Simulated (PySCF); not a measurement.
Excited-state calculation of CH$_{6}$AsGeN

CH$_{6}$AsGeN, computed with TDDFT PBE0/def2-SVPD, vertical, gas phase, core orbitals frozen in the response (PySCF 2.14.0).

The run did not end well. The geometry comes from this level: GFN2-xTB.

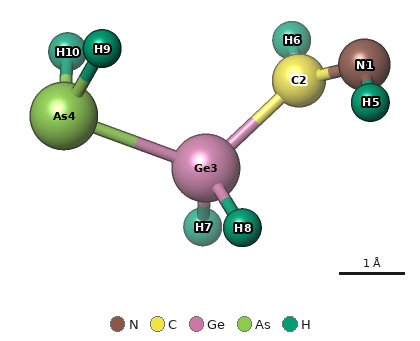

*The structure (ball-and-stick view, seen on its broad side; atoms are numbered from 1 in the order of the input). Sticks mark near contacts.*

Bond lengths as drawn: As–Ge 2.40 Å, As–H 1.50 Å, C–Ge 2.00 Å, C–H 1.09 Å, C–N 1.25 Å, Ge–H 1.52 to 1.53 Å and H–N 1.02 Å.

The input
```
{"job": {"kind": "uv", "xc": "PBE0", "basis": "def2-SVPD", "nstates": 6, "ntriplets": 2, "tda": false, "scf": {"diis": false, "max_cycle": 68}}, "charge": 0, "multiplicity": 1}
N     -1.793607     1.496867    -0.114912
C     -1.187893     0.550894     0.434882
Ge     0.021599    -0.789922    -0.418052
As     2.355821    -0.696735     0.117114
H     -1.651727     1.570075    -1.123850
H     -1.328572     0.465835     1.511694
H     -0.553801    -2.163451    -0.102958
H     -0.224687    -0.655053    -1.917780
H      2.341458     0.802482     0.011796
H      2.030293    -0.576337     1.579539
```

The first line tells a small driver script what to run in PySCF; the rest is the geometry in Å.

Machine: 1 CPU thread, shared host.

Launch command:
```bash
OMP_NUM_THREADS=1 python <driver script> task.json out
```

Log
```
final grid: 80544 points
cycle   1  E = -4408.0335702152  dE = -1.129e+00  |g| = 4.772e-01  |ddm| = 4.250e+00
cycle   2  E = -4407.9843664134  dE =  4.920e-02  |g| = 6.701e-01  |ddm| = 2.160e+00
cycle   3  E = -4407.8189480080  dE =  1.654e-01  |g| = 1.121e+00  |ddm| = 3.057e+00
cycle   4  E = -4406.6356947628  dE =  1.183e+00  |g| = 2.303e+00  |ddm| = 8.020e+00
cycle   5  E = -4402.3423556185  dE =  4.293e+00  |g| = 4.231e+00  |ddm| = 1.086e+01
cycle   6  E = -4387.0530212385  dE =  1.529e+01  |g| = 5.167e+00  |ddm| = 1.575e+01
cycle   7  E = -4037.1229532260  dE =  3.499e+02  |g| = 2.463e+01  |ddm| = 2.094e+02
cycle   8  E = -4194.2196076754  dE = -1.571e+02  |g| = 1.198e+01  |ddm| = 2.337e+02
cycle   9  E = -3499.2128132819  dE =  6.950e+02  |g| = 3.086e+01  |ddm| = 4.656e+02
cycle  10  E = -4186.3842791069  dE = -6.872e+02  |g| = 1.008e+01  |ddm| = 4.721e+02
[... 48 cycles left out ...]
cycle  59  E = -3446.4614841004  dE =  7.392e+02  |g| = 2.232e+01  |ddm| = 4.895e+02
cycle  60  E = -4185.7097409717  dE = -7.392e+02  |g| = 9.966e+00  |ddm| = 4.895e+02
cycle  61  E = -3446.4614841004  dE =  7.392e+02  |g| = 2.232e+01  |ddm| = 4.895e+02
cycle  62  E = -4185.7097409717  dE = -7.392e+02  |g| = 9.966e+00  |ddm| = 4.895e+02
cycle  63  E = -3446.4614841004  dE =  7.392e+02  |g| = 2.232e+01  |ddm| = 4.895e+02
cycle  64  E = -4185.7097409717  dE = -7.392e+02  |g| = 9.966e+00  |ddm| = 4.895e+02
cycle  65  E = -3446.4614841004  dE =  7.392e+02  |g| = 2.232e+01  |ddm| = 4.895e+02
cycle  66  E = -4185.7097409717  dE = -7.392e+02  |g| = 9.966e+00  |ddm| = 4.895e+02
cycle  67  E = -3446.4614841004  dE =  7.392e+02  |g| = 2.232e+01  |ddm| = 4.895e+02
cycle  68  E = -4185.7097409717  dE = -7.392e+02  |g| = 9.966e+00  |ddm| = 4.895e+02
SCF not converged, last energy = -4185.7097409717
```

Outcome

```json
{"quantity": "outcome", "value": "not converged"}
{"quantity": "total energy", "value": "−4185.709741 hartree"}
{"quantity": "HOMO", "value": "−263.12 eV"}
{"quantity": "LUMO", "value": "−261.97 eV"}
{"quantity": "dipole moment", "value": "286.07 D"}
{"quantity": "wall time", "value": "60 s"}
{"quantity": "peak memory", "value": "0.63 GiB"}
```

Diagnosis

Some settings of this run were drawn to be unusual or wrong. The run did not converge. At least one of its steps failed, so the values that rest on that step are not results. Spin–orbit coupling is left out, which matters for the heavy atoms.

Hardware used: one thread of Intel Xeon Platinum 8488C. The machine was shared with other jobs.
